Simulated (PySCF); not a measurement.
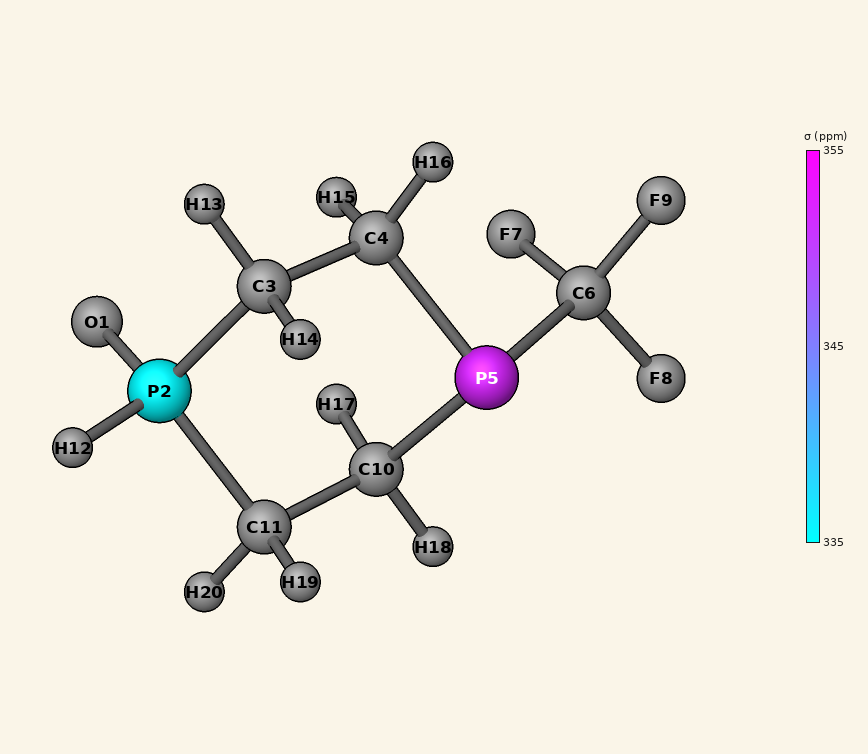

Atoms are coloured by their isotropic NMR shieldings (P only, the others grey). Computed geometry: GFN2-xTB optimisation. No frequency run is at hand to confirm it as a minimum. Properties computed with GIAO PBE0/pcSseg-1 NMR shielding, non-relativistic, gas phase (PySCF 2.14.0).

List the isotropic NMR shieldings of the P atoms.

| atom | σ (ppm) |
| --- | --- |
| P2 | 335.5 |
| P5 | 351.9 |

The geometry is semi-empirical. Around P such bond lengths and angles can be off by a tenth of an ångström or more and by several degrees, and values that hang on the shape move with them.

The PBE0/pcSseg-1 NMR shielding run behind this (20 atoms in its input) needed 73 s of wall time on one thread of Arm Neoverse V1, with a peak memory of 1.1 GiB. The host was shared with other jobs, which can slow a run.
